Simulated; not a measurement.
## C$_{4}$H$_{8}$OSi: molecular dynamics (part 1 of 5)

System: C$_{4}$H$_{8}$OSi.
Method: RKS PBE0-D4/STO-3G.

It belongs to a series of runs on one base structure; here: dynamics from the start. Figures and captions count atoms from 1; the log counts them from 0 in places.

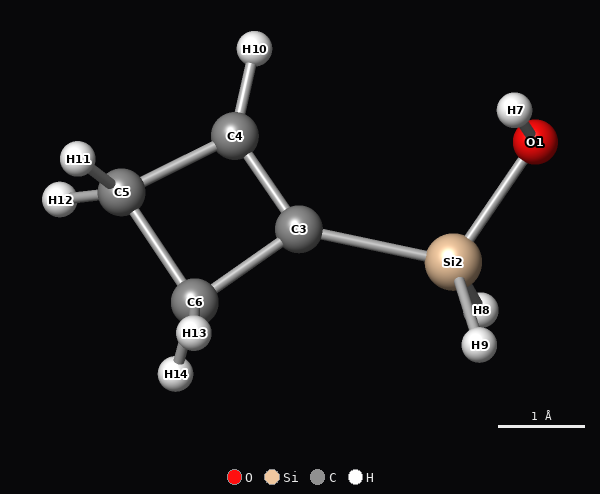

Fig. 1: The input geometry (ball-and-stick view, seen on its broad side; atoms are numbered from 1 in the order of the input).

**The input**
```yaml
crystal:
  periodic: [false, false, false]
  atoms:
    - { symbol: O, position_ang: [-2.23925, -1.696668, 1.143598] }
    - { symbol: Si, position_ang: [-1.581261, -1.129678, -0.33226] }
    - { symbol: C, position_ang: [-0.028425, -0.143979, -0.068741] }
    - { symbol: C, position_ang: [0.893772, -0.06862, 0.908204] }
    - { symbol: C, position_ang: [1.745752, 1.001233, 0.228973] }
    - { symbol: C, position_ang: [0.677885, 0.931654, -0.922867] }
    - { symbol: H, position_ang: [-2.426346, -0.844551, 1.665782] }
    - { symbol: H, position_ang: [-1.303341, -2.315846, -1.109181] }
    - { symbol: H, position_ang: [-2.513673, -0.2932, -1.065304] }
    - { symbol: H, position_ang: [1.018597, -0.580476, 1.869283] }
    - { symbol: H, position_ang: [1.80218, 1.972056, 0.746616] }
    - { symbol: H, position_ang: [2.761166, 0.690931, -0.064471] }
    - { symbol: H, position_ang: [0.109236, 1.862027, -1.078903] }
    - { symbol: H, position_ang: [1.070709, 0.586017, -1.89203] }
basis:
  gaussian: { orbitals: STO-3G }
hamiltonian:
  xc: pbe0
  dispersion: d4
md:
  timestep: 1.0
  n_steps: 250
  ensemble: nve
  temperature: 300.0
  initial_velocities: maxwell_boltzmann
  seed: 200673
scf:
  lower_state_search: "off"
```

Run on 1 thread of Arm Neoverse V1, 24 GiB of memory available, shared host.

Launched with:
```bash
dft run input.yaml --threads 1 --pin off --max-ram 2048MiB --backend cpu --events-out ev --progress --plain --runs-dir out
```

**Output**
```
Engine: dft, aarch64-unknown-linux-gnu
Functional definition: PBE0
  parameter a = 0.25
  parameter kappa = 0.804
  parameter beta = 0.06672455060314922
  exchange = (1 - a)*pbe_x(kappa = kappa, mu = beta*pi^2/3) + a*exact_x
  correlation = pbe_c(beta = beta)
these checks for a lower state are left out or cut short: stability, starts, cluster_reference, orbital_swaps, neighbouring_geometries, increment
619 factors; integrals over basis functions are off by at most 1.1e-5 eV
mean field evaluation 1: about -14019.5066 eV, gradient 2.3e1 eV
mean field evaluation 2: about -14019.3964 eV, gradient 2.5e1 eV
mean field evaluation 4: about -14021.2823 eV, gradient 1.9e0 eV
mean field evaluation 8: about -14021.2117 eV, gradient 3.1e-2 eV
mean field evaluation 16: about -14021.2117 eV, gradient 2.5e-6 eV
mean field -14021.21171203 eV, -515.2700264984 hartree, gradient 2.5e-6 eV, S^2 0.000000; 0 other end points of the search recorded, 0 dependent functions left out
the calculation of the forces begins
reference -14021.21173253 eV, -515.2700272518 hartree; 27, 27 occupied and 15, 15 virtual orbitals, 619 factors
md step     0: t =     0.00 fs  T =   300.0 K  F+E_penalty+E_count = -14021.47536728 eV  E_kin = 0.465336 eV  conserved = -14021.01003128 eV  (14 SCF iters)
these checks for a lower state are left out or cut short: stability, starts, cluster_reference, orbital_swaps, neighbouring_geometries, increment
619 factors; integrals over basis functions are off by at most 1.1e-5 eV
mean field -14021.14931352 eV, -515.2677333956 hartree, gradient 1.5e-6 eV, S^2 0.000000; 0 other end points of the search recorded, 0 dependent functions left out
the calculation of the forces begins
reference -14021.14933403 eV, -515.2677341493 hartree; 27, 27 occupied and 15, 15 virtual orbitals, 619 factors
md step     1: t =     1.00 fs  T =   263.3 K  F+E_penalty+E_count = -14021.41274506 eV  E_kin = 0.408393 eV  conserved = -14021.00435190 eV  (19 SCF iters, 3 dispersion substeps)
[... from here on the SCF iterations and repeated set-up lines of each step are left out, up to the last step ...]
md step     2: t =     2.00 fs  T =   195.9 K  F+E_penalty+E_count = -14021.30083952 eV  E_kin = 0.303920 eV  conserved = -14020.99691982 eV  (19 SCF iters, 3 dispersion substeps)
md step     3: t =     3.00 fs  T =   161.3 K  F+E_penalty+E_count = -14021.24754061 eV  E_kin = 0.250241 eV  conserved = -14020.99729985 eV  (19 SCF iters, 3 dispersion substeps)
md step     4: t =     4.00 fs  T =   160.2 K  F+E_penalty+E_count = -14021.25104968 eV  E_kin = 0.248560 eV  conserved = -14021.00249017 eV  (19 SCF iters, 3 dispersion substeps)
md step     5: t =     5.00 fs  T =   149.5 K  F+E_penalty+E_count = -14021.23651148 eV  E_kin = 0.231832 eV  conserved = -14021.00467955 eV  (19 SCF iters, 3 dispersion substeps)
md step     6: t =     6.00 fs  T =   112.3 K  F+E_penalty+E_count = -14021.17431665 eV  E_kin = 0.174159 eV  conserved = -14021.00015753 eV  (19 SCF iters, 3 dispersion substeps)
md step     7: t =     7.00 fs  T =    88.6 K  F+E_penalty+E_count = -14021.13258107 eV  E_kin = 0.137426 eV  conserved = -14020.99515538 eV  (19 SCF iters, 3 dispersion substeps)
md step     8: t =     8.00 fs  T =   116.1 K  F+E_penalty+E_count = -14021.17955120 eV  E_kin = 0.180012 eV  conserved = -14020.99953940 eV  (19 SCF iters, 3 dispersion substeps)
md step     9: t =     9.00 fs  T =   160.2 K  F+E_penalty+E_count = -14021.25438988 eV  E_kin = 0.248466 eV  conserved = -14021.00592402 eV  (19 SCF iters, 3 dispersion substeps)
md step    10: t =    10.00 fs  T =   169.8 K  F+E_penalty+E_count = -14021.26710144 eV  E_kin = 0.263377 eV  conserved = -14021.00372435 eV  (19 SCF iters, 3 dispersion substeps)
md step    11: t =    11.00 fs  T =   157.7 K  F+E_penalty+E_count = -14021.24345863 eV  E_kin = 0.244580 eV  conserved = -14020.99887863 eV  (19 SCF iters, 3 dispersion substeps)
md step    12: t =    12.00 fs  T =   162.9 K  F+E_penalty+E_count = -14021.25169498 eV  E_kin = 0.252687 eV  conserved = -14020.99900790 eV  (19 SCF iters, 3 dispersion substeps)
md step    13: t =    13.00 fs  T =   186.9 K  F+E_penalty+E_count = -14021.29229104 eV  E_kin = 0.289914 eV  conserved = -14021.00237731 eV  (19 SCF iters, 3 dispersion substeps)
md step    14: t =    14.00 fs  T =   200.0 K  F+E_penalty+E_count = -14021.31494245 eV  E_kin = 0.310173 eV  conserved = -14021.00476979 eV  (19 SCF iters, 3 dispersion substeps)
md step    15: t =    15.00 fs  T =   183.0 K  F+E_penalty+E_count = -14021.28627130 eV  E_kin = 0.283797 eV  conserved = -14021.00247448 eV  (19 SCF iters, 3 dispersion substeps)
md step    16: t =    16.00 fs  T =   159.4 K  F+E_penalty+E_count = -14021.24448423 eV  E_kin = 0.247303 eV  conserved = -14020.99718147 eV  (19 SCF iters, 3 dispersion substeps)
md step    17: t =    17.00 fs  T =   170.0 K  F+E_penalty+E_count = -14021.26266598 eV  E_kin = 0.263744 eV  conserved = -14020.99892236 eV  (19 SCF iters, 3 dispersion substeps)
md step    18: t =    18.00 fs  T =   199.8 K  F+E_penalty+E_count = -14021.31550266 eV  E_kin = 0.309971 eV  conserved = -14021.00553184 eV  (19 SCF iters, 3 dispersion substeps)
md step    19: t =    19.00 fs  T =   197.6 K  F+E_penalty+E_count = -14021.31182178 eV  E_kin = 0.306484 eV  conserved = -14021.00533779 eV  (19 SCF iters, 3 dispersion substeps)
md step    20: t =    20.00 fs  T =   160.3 K  F+E_penalty+E_count = -14021.24922678 eV  E_kin = 0.248678 eV  conserved = -14021.00054903 eV  (19 SCF iters, 3 dispersion substeps)
md step    21: t =    21.00 fs  T =   128.5 K  F+E_penalty+E_count = -14021.19655809 eV  E_kin = 0.199245 eV  conserved = -14020.99731332 eV  (19 SCF iters, 3 dispersion substeps)
md step    22: t =    22.00 fs  T =   132.1 K  F+E_penalty+E_count = -14021.20295836 eV  E_kin = 0.204937 eV  conserved = -14020.99802101 eV  (19 SCF iters, 3 dispersion substeps)
md step    23: t =    23.00 fs  T =   164.0 K  F+E_penalty+E_count = -14021.25663287 eV  E_kin = 0.254434 eV  conserved = -14021.00219840 eV  (19 SCF iters, 3 dispersion substeps)
md step    24: t =    24.00 fs  T =   187.5 K  F+E_penalty+E_count = -14021.29592615 eV  E_kin = 0.290799 eV  conserved = -14021.00512739 eV  (19 SCF iters, 3 dispersion substeps)
md step    25: t =    25.00 fs  T =   180.3 K  F+E_penalty+E_count = -14021.28176498 eV  E_kin = 0.279655 eV  conserved = -14021.00210990 eV  (19 SCF iters, 3 dispersion substeps)
md step    26: t =    26.00 fs  T =   167.8 K  F+E_penalty+E_count = -14021.25857994 eV  E_kin = 0.260307 eV  conserved = -14020.99827249 eV  (19 SCF iters, 3 dispersion substeps)
md step    27: t =    27.00 fs  T =   178.8 K  F+E_penalty+E_count = -14021.27860544 eV  E_kin = 0.277414 eV  conserved = -14021.00119132 eV  (19 SCF iters, 3 dispersion substeps)
md step    28: t =    28.00 fs  T =   191.4 K  F+E_penalty+E_count = -14021.30225276 eV  E_kin = 0.296955 eV  conserved = -14021.00529813 eV  (19 SCF iters, 3 dispersion substeps)
md step    29: t =    29.00 fs  T =   171.3 K  F+E_penalty+E_count = -14021.26966315 eV  E_kin = 0.265728 eV  conserved = -14021.00393496 eV  (18 SCF iters, 3 dispersion substeps)
md step    30: t =    30.00 fs  T =   128.8 K  F+E_penalty+E_count = -14021.19869996 eV  E_kin = 0.199746 eV  conserved = -14020.99895377 eV  (19 SCF iters, 3 dispersion substeps)
md step    31: t =    31.00 fs  T =   105.7 K  F+E_penalty+E_count = -14021.16087526 eV  E_kin = 0.163920 eV  conserved = -14020.99695487 eV  (19 SCF iters, 3 dispersion substeps)
md step    32: t =    32.00 fs  T =   119.7 K  F+E_penalty+E_count = -14021.18585626 eV  E_kin = 0.185694 eV  conserved = -14021.00016215 eV  (19 SCF iters, 3 dispersion substeps)
md step    33: t =    33.00 fs  T =   143.6 K  F+E_penalty+E_count = -14021.22694894 eV  E_kin = 0.222741 eV  conserved = -14021.00420801 eV  (19 SCF iters, 3 dispersion substeps)
md step    34: t =    34.00 fs  T =   145.2 K  F+E_penalty+E_count = -14021.22778024 eV  E_kin = 0.225170 eV  conserved = -14021.00261036 eV  (19 SCF iters, 3 dispersion substeps)
md step    35: t =    35.00 fs  T =   140.5 K  F+E_penalty+E_count = -14021.21492393 eV  E_kin = 0.217960 eV  conserved = -14020.99696420 eV  (19 SCF iters, 3 dispersion substeps)
md step    36: t =    36.00 fs  T =   172.1 K  F+E_penalty+E_count = -14021.26562253 eV  E_kin = 0.266981 eV  conserved = -14020.99864191 eV  (19 SCF iters, 3 dispersion substeps)
md step    37: t =    37.00 fs  T =   224.6 K  F+E_penalty+E_count = -14021.35463486 eV  E_kin = 0.348307 eV  conserved = -14021.00632781 eV  (19 SCF iters, 3 dispersion substeps)
md step    38: t =    38.00 fs  T =   235.9 K  F+E_penalty+E_count = -14021.37315913 eV  E_kin = 0.365935 eV  conserved = -14021.00722397 eV  (19 SCF iters, 3 dispersion substeps)
md step    39: t =    39.00 fs  T =   196.2 K  F+E_penalty+E_count = -14021.30479355 eV  E_kin = 0.304327 eV  conserved = -14021.00046623 eV  (19 SCF iters, 3 dispersion substeps)
md step    40: t =    40.00 fs  T =   160.5 K  F+E_penalty+E_count = -14021.24483631 eV  E_kin = 0.248877 eV  conserved = -14020.99595891 eV  (19 SCF iters, 3 dispersion substeps)
md step    41: t =    41.00 fs  T =   168.4 K  F+E_penalty+E_count = -14021.26004641 eV  E_kin = 0.261161 eV  conserved = -14020.99888549 eV  (19 SCF iters, 3 dispersion substeps)
md step    42: t =    42.00 fs  T =   195.2 K  F+E_penalty+E_count = -14021.30791127 eV  E_kin = 0.302751 eV  conserved = -14021.00515994 eV  (19 SCF iters, 3 dispersion substeps)
md step    43: t =    43.00 fs  T =   188.3 K  F+E_penalty+E_count = -14021.29806141 eV  E_kin = 0.292000 eV  conserved = -14021.00606107 eV  (19 SCF iters, 3 dispersion substeps)
md step    44: t =    44.00 fs  T =   145.0 K  F+E_penalty+E_count = -14021.22338948 eV  E_kin = 0.224848 eV  conserved = -14020.99854109 eV  (19 SCF iters, 3 dispersion substeps)
md step    45: t =    45.00 fs  T =   125.9 K  F+E_penalty+E_count = -14021.19081832 eV  E_kin = 0.195248 eV  conserved = -14020.99557035 eV  (19 SCF iters, 3 dispersion substeps)
md step    46: t =    46.00 fs  T =   152.8 K  F+E_penalty+E_count = -14021.24019772 eV  E_kin = 0.236989 eV  conserved = -14021.00320828 eV  (19 SCF iters, 3 dispersion substeps)
md step    47: t =    47.00 fs  T =   168.2 K  F+E_penalty+E_count = -14021.26764572 eV  E_kin = 0.260911 eV  conserved = -14021.00673425 eV  (18 SCF iters, 3 dispersion substeps)
md step    48: t =    48.00 fs  T =   141.3 K  F+E_penalty+E_count = -14021.22031376 eV  E_kin = 0.219203 eV  conserved = -14021.00111077 eV  (19 SCF iters, 3 dispersion substeps)
md step    49: t =    49.00 fs  T =   115.9 K  F+E_penalty+E_count = -14021.17575905 eV  E_kin = 0.179749 eV  conserved = -14020.99601012 eV  (19 SCF iters, 3 dispersion substeps)
md step    50: t =    50.00 fs  T =   135.2 K  F+E_penalty+E_count = -14021.20816230 eV  E_kin = 0.209760 eV  conserved = -14020.99840248 eV  (19 SCF iters, 3 dispersion substeps)
md step    51: t =    51.00 fs  T =   179.2 K  F+E_penalty+E_count = -14021.28283368 eV  E_kin = 0.277994 eV  conserved = -14021.00484001 eV  (19 SCF iters, 3 dispersion substeps)
md step    52: t =    52.00 fs  T =   193.2 K  F+E_penalty+E_count = -14021.30618088 eV  E_kin = 0.299689 eV  conserved = -14021.00649223 eV  (19 SCF iters, 3 dispersion substeps)
md step    53: t =    53.00 fs  T =   166.9 K  F+E_penalty+E_count = -14021.25866004 eV  E_kin = 0.258937 eV  conserved = -14020.99972329 eV  (19 SCF iters, 3 dispersion substeps)
md step    54: t =    54.00 fs  T =   155.8 K  F+E_penalty+E_count = -14021.23755610 eV  E_kin = 0.241661 eV  conserved = -14020.99589502 eV  (19 SCF iters, 3 dispersion substeps)
md step    55: t =    55.00 fs  T =   187.9 K  F+E_penalty+E_count = -14021.29430803 eV  E_kin = 0.291386 eV  conserved = -14021.00292228 eV  (19 SCF iters, 3 dispersion substeps)
md step    56: t =    56.00 fs  T =   209.0 K  F+E_penalty+E_count = -14021.33211570 eV  E_kin = 0.324249 eV  conserved = -14021.00786682 eV  (19 SCF iters, 3 dispersion substeps)
md step    57: t =    57.00 fs  T =   177.5 K  F+E_penalty+E_count = -14021.27821570 eV  E_kin = 0.275278 eV  conserved = -14021.00293762 eV  (19 SCF iters, 3 dispersion substeps)
md step    58: t =    58.00 fs  T =   131.7 K  F+E_penalty+E_count = -14021.20025547 eV  E_kin = 0.204231 eV  conserved = -14020.99602449 eV  (19 SCF iters, 3 dispersion substeps)
md step    59: t =    59.00 fs  T =   130.2 K  F+E_penalty+E_count = -14021.19825568 eV  E_kin = 0.201935 eV  conserved = -14020.99632106 eV  (19 SCF iters, 3 dispersion substeps)
md step    60: t =    60.00 fs  T =   171.9 K  F+E_penalty+E_count = -14021.26923521 eV  E_kin = 0.266702 eV  conserved = -14021.00253359 eV  (18 SCF iters, 3 dispersion substeps)
md step    61: t =    61.00 fs  T =   204.6 K  F+E_penalty+E_count = -14021.32354779 eV  E_kin = 0.317404 eV  conserved = -14021.00614423 eV  (19 SCF iters, 3 dispersion substeps)
md step    62: t =    62.00 fs  T =   197.9 K  F+E_penalty+E_count = -14021.30972821 eV  E_kin = 0.306976 eV  conserved = -14021.00275262 eV  (18 SCF iters, 3 dispersion substeps)
md step    63: t =    63.00 fs  T =   180.9 K  F+E_penalty+E_count = -14021.27839154 eV  E_kin = 0.280523 eV  conserved = -14020.99786892 eV  (18 SCF iters, 3 dispersion substeps)
md step    64: t =    64.00 fs  T =   191.7 K  F+E_penalty+E_count = -14021.29770586 eV  E_kin = 0.297328 eV  conserved = -14021.00037757 eV  (19 SCF iters, 3 dispersion substeps)
md step    65: t =    65.00 fs  T =   210.6 K  F+E_penalty+E_count = -14021.33254543 eV  E_kin = 0.326686 eV  conserved = -14021.00585985 eV  (19 SCF iters, 3 dispersion substeps)
md step    66: t =    66.00 fs  T =   194.2 K  F+E_penalty+E_count = -14021.30578514 eV  E_kin = 0.301264 eV  conserved = -14021.00452161 eV  (19 SCF iters, 3 dispersion substeps)
md step    67: t =    67.00 fs  T =   151.1 K  F+E_penalty+E_count = -14021.23338230 eV  E_kin = 0.234332 eV  conserved = -14020.99905071 eV  (19 SCF iters, 3 dispersion substeps)
md step    68: t =    68.00 fs  T =   125.4 K  F+E_penalty+E_count = -14021.19221697 eV  E_kin = 0.194458 eV  conserved = -14020.99775903 eV  (19 SCF iters, 3 dispersion substeps)
md step    69: t =    69.00 fs  T =   130.1 K  F+E_penalty+E_count = -14021.20291543 eV  E_kin = 0.201792 eV  conserved = -14021.00112386 eV  (19 SCF iters, 3 dispersion substeps)
md step    70: t =    70.00 fs  T =   139.1 K  F+E_penalty+E_count = -14021.21925676 eV  E_kin = 0.215831 eV  conserved = -14021.00342537 eV  (19 SCF iters, 3 dispersion substeps)
md step    71: t =    71.00 fs  T =   131.3 K  F+E_penalty+E_count = -14021.20642854 eV  E_kin = 0.203663 eV  conserved = -14021.00276506 eV  (19 SCF iters, 3 dispersion substeps)
md step    72: t =    72.00 fs  T =   115.1 K  F+E_penalty+E_count = -14021.17752638 eV  E_kin = 0.178487 eV  conserved = -14020.99903976 eV  (19 SCF iters, 3 dispersion substeps)
md step    73: t =    73.00 fs  T =   121.4 K  F+E_penalty+E_count = -14021.18623513 eV  E_kin = 0.188254 eV  conserved = -14020.99798112 eV  (19 SCF iters, 3 dispersion substeps)
md step    74: t =    74.00 fs  T =   155.6 K  F+E_penalty+E_count = -14021.24412181 eV  E_kin = 0.241311 eV  conserved = -14021.00281097 eV  (19 SCF iters, 3 dispersion substeps)
md step    75: t =    75.00 fs  T =   179.5 K  F+E_penalty+E_count = -14021.28361242 eV  E_kin = 0.278493 eV  conserved = -14021.00511933 eV  (19 SCF iters, 3 dispersion substeps)
md step    76: t =    76.00 fs  T =   172.5 K  F+E_penalty+E_count = -14021.26929693 eV  E_kin = 0.267541 eV  conserved = -14021.00175629 eV  (19 SCF iters, 3 dispersion substeps)
md step    77: t =    77.00 fs  T =   161.1 K  F+E_penalty+E_count = -14021.24779532 eV  E_kin = 0.249899 eV  conserved = -14020.99789586 eV  (19 SCF iters, 3 dispersion substeps)
md step    78: t =    78.00 fs  T =   178.8 K  F+E_penalty+E_count = -14021.27559352 eV  E_kin = 0.277277 eV  conserved = -14020.99831665 eV  (19 SCF iters, 3 dispersion substeps)
md step    79: t =    79.00 fs  T =   221.1 K  F+E_penalty+E_count = -14021.34596099 eV  E_kin = 0.342989 eV  conserved = -14021.00297175 eV  (19 SCF iters, 3 dispersion substeps)
md step    80: t =    80.00 fs  T =   245.7 K  F+E_penalty+E_count = -14021.38843512 eV  E_kin = 0.381050 eV  conserved = -14021.00738481 eV  (19 SCF iters, 3 dispersion substeps)
md step    81: t =    81.00 fs  T =   218.8 K  F+E_penalty+E_count = -14021.34340628 eV  E_kin = 0.339327 eV  conserved = -14021.00407929 eV  (19 SCF iters, 3 dispersion substeps)
md step    82: t =    82.00 fs  T =   170.9 K  F+E_penalty+E_count = -14021.26215644 eV  E_kin = 0.265103 eV  conserved = -14020.99705388 eV  (19 SCF iters, 3 dispersion substeps)
md step    83: t =    83.00 fs  T =   156.7 K  F+E_penalty+E_count = -14021.24191352 eV  E_kin = 0.243085 eV  conserved = -14020.99882886 eV  (19 SCF iters, 3 dispersion substeps)
md step    84: t =    84.00 fs  T =   164.7 K  F+E_penalty+E_count = -14021.26035291 eV  E_kin = 0.255435 eV  conserved = -14021.00491832 eV  (19 SCF iters, 3 dispersion substeps)
md step    85: t =    85.00 fs  T =   146.3 K  F+E_penalty+E_count = -14021.23144729 eV  E_kin = 0.226917 eV  conserved = -14021.00452992 eV  (19 SCF iters, 3 dispersion substeps)
md step    86: t =    86.00 fs  T =   103.6 K  F+E_penalty+E_count = -14021.15899171 eV  E_kin = 0.160629 eV  conserved = -14020.99836312 eV  (18 SCF iters, 3 dispersion substeps)
md step    87: t =    87.00 fs  T =    88.4 K  F+E_penalty+E_count = -14021.13227189 eV  E_kin = 0.137138 eV  conserved = -14020.99513356 eV  (18 SCF iters, 3 dispersion substeps)
md step    88: t =    88.00 fs  T =   126.9 K  F+E_penalty+E_count = -14021.19699649 eV  E_kin = 0.196769 eV  conserved = -14021.00022770 eV  (18 SCF iters, 3 dispersion substeps)
md step    89: t =    89.00 fs  T =   175.5 K  F+E_penalty+E_count = -14021.27895836 eV  E_kin = 0.272174 eV  conserved = -14021.00678481 eV  (18 SCF iters, 3 dispersion substeps)
md step    90: t =    90.00 fs  T =   180.8 K  F+E_penalty+E_count = -14021.28504991 eV  E_kin = 0.280441 eV  conserved = -14021.00460852 eV  (18 SCF iters, 3 dispersion substeps)
md step    91: t =    91.00 fs  T =   161.0 K  F+E_penalty+E_count = -14021.24699081 eV  E_kin = 0.249689 eV  conserved = -14020.99730132 eV  (19 SCF iters, 3 dispersion substeps)
md step    92: t =    92.00 fs  T =   172.3 K  F+E_penalty+E_count = -14021.26554917 eV  E_kin = 0.267227 eV  conserved = -14020.99832237 eV  (19 SCF iters, 3 dispersion substeps)
md step    93: t =    93.00 fs  T =   207.5 K  F+E_penalty+E_count = -14021.32736872 eV  E_kin = 0.321788 eV  conserved = -14021.00558110 eV  (19 SCF iters, 3 dispersion substeps)
md step    94: t =    94.00 fs  T =   207.7 K  F+E_penalty+E_count = -14021.32910498 eV  E_kin = 0.322092 eV  conserved = -14021.00701316 eV  (19 SCF iters, 3 dispersion substeps)
md step    95: t =    95.00 fs  T =   160.0 K  F+E_penalty+E_count = -14021.24844116 eV  E_kin = 0.248120 eV  conserved = -14021.00032103 eV  (19 SCF iters, 3 dispersion substeps)
md step    96: t =    96.00 fs  T =   121.5 K  F+E_penalty+E_count = -14021.18283154 eV  E_kin = 0.188421 eV  conserved = -14020.99441041 eV  (19 SCF iters, 3 dispersion substeps)
md step    97: t =    97.00 fs  T =   140.4 K  F+E_penalty+E_count = -14021.21618863 eV  E_kin = 0.217776 eV  conserved = -14020.99841235 eV  (19 SCF iters, 3 dispersion substeps)
md step    98: t =    98.00 fs  T =   184.3 K  F+E_penalty+E_count = -14021.29188567 eV  E_kin = 0.285866 eV  conserved = -14021.00601977 eV  (19 SCF iters, 3 dispersion substeps)
md step    99: t =    99.00 fs  T =   189.7 K  F+E_penalty+E_count = -14021.30033341 eV  E_kin = 0.294244 eV  conserved = -14021.00608933 eV  (19 SCF iters, 3 dispersion substeps)
md step   100: t =   100.00 fs  T =   156.5 K  F+E_penalty+E_count = -14021.24139687 eV  E_kin = 0.242759 eV  conserved = -14020.99863743 eV  (19 SCF iters, 3 dispersion substeps)
md step   101: t =   101.00 fs  T =   146.0 K  F+E_penalty+E_count = -14021.22200383 eV  E_kin = 0.226420 eV  conserved = -14020.99558427 eV  (19 SCF iters, 3 dispersion substeps)
```

Time and hardware: the PBE0-D4/STO-3G dynamics run behind this (14 atoms in its input) took 10 min (wall time) on one thread of Arm Neoverse V1. The machine was shared with other jobs. The program was a development build.
